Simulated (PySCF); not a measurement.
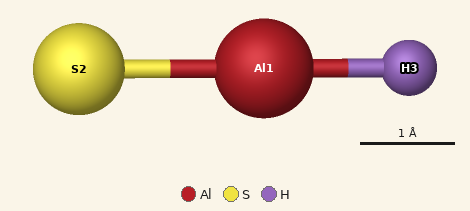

The structure as given in the input (ball-and-stick view, seen on its broad side; atoms are numbered from 1 in the order of the input). Sticks mark near contacts. Bond lengths as drawn: Al–H 1.57 Å and Al–S 2.00 Å.

**What a change does: single-point calculation on AlHS**

System: AlHS.
Method of the first run: RKS PBE0-D4/def2-TZVPP, density fitting (PySCF 2.14.0).

The geometry comes from this level: PBE0-D4/def2-TZVP. Text and figures count atoms from 1; the logs count them from 0 in places.

### Input, the first run
```python
import json, numpy as np
from pyscf import gto, scf, dft, mp, cc
EV, BOHR = 27.211386245988, 0.529177210903
mol = gto.M(atom="""
Al -1.547719 -1.099429 -0.826980
S -1.149284 -2.938928 -1.499384
H -1.860788 0.344958 -0.299046
""", basis="def2-tzvpp", charge=0, spin=0, max_memory=7225, verbose=0)
def mean_field(mol, dm=None):
    mf = dft.RKS(mol, xc="pbe0").density_fit()
    mf.conv_tol = 1e-9; mf.grids.level = 4
    mf.kernel(dm0=dm)
    if not mf.converged: mf = mf.newton().run(mf.mo_coeff, mf.mo_occ)
    assert mf.converged
    return mf
def d4(mol):
    from pyscf.dispersion.dftd4 import DFTD4Dispersion
    real = gto.M(atom=[(mol.atom_pure_symbol(i), mol.atom_coord(i)) for i in range(3)], unit='B', charge=mol.charge, spin=None, basis='def2-svp', verbose=0)
    r = DFTD4Dispersion(real, xc="pbe0", atm=True).get_dispersion(grad=True); return r["energy"], r["gradient"]
def energy_and_gradient(mol, dm=None):
    mf = mean_field(mol, dm); e, g = d4(mol)
    return mf, (mf.e_tot + e) * EV, (mf.nuc_grad_method().kernel()[:3] + g) * EV / BOHR
out = {}
mf = mean_field(mol); e = d4(mol)[0]
out.update(energy=(mf.e_tot + e) * EV, converged=True, dispersion=e * EV)
out['s2'] = mf.spin_square()[0]; out['nelec'] = mol.nelec
print(f"Total energy {out['energy']:.6f} eV, <S^2> {out['s2']:.4f}")
json.dump(out, open("out.json", "w"), default=float)
```

Launched with:
```bash
OMP_NUM_THREADS=4 python run.py
```

Hardware: 4 threads of AMD EPYC, 23 GiB of memory available, shared host.

### Output (the first run)
```
Total energy -17442.486258 eV, <S^2> 0.0000
```

For the second run the input was changed thus:
```diff
-    mf = dft.RKS(mol, xc="pbe0").density_fit()
+    mf = dft.RKS(mol, xc="pbe").density_fit()
-    r = DFTD4Dispersion(real, xc="pbe0", atm=True).get_dispersion(grad=True); return r["energy"], r["gradient"]
+    r = DFTD4Dispersion(real, xc="pbe", atm=True).get_dispersion(grad=True); return r["energy"], r["gradient"]
```

What does this change do to the results?

The total energies belong to different models, so their difference says nothing on which is more stable or more accurate. The functional changes from PBE0 to PBE.

### Output (the second run)
```
Total energy -17441.090338 eV, <S^2> 0.0000
```

### The two runs side by side

| quantity | the first run | the second run |
| --- | --- | --- |
| outcome | converged | converged |
| total energy (hartree) | −640.999547 | −640.948248 |
| basis functions | 98 | 98 |
| wall time (shared host) | 1.8 s | 2.3 s |
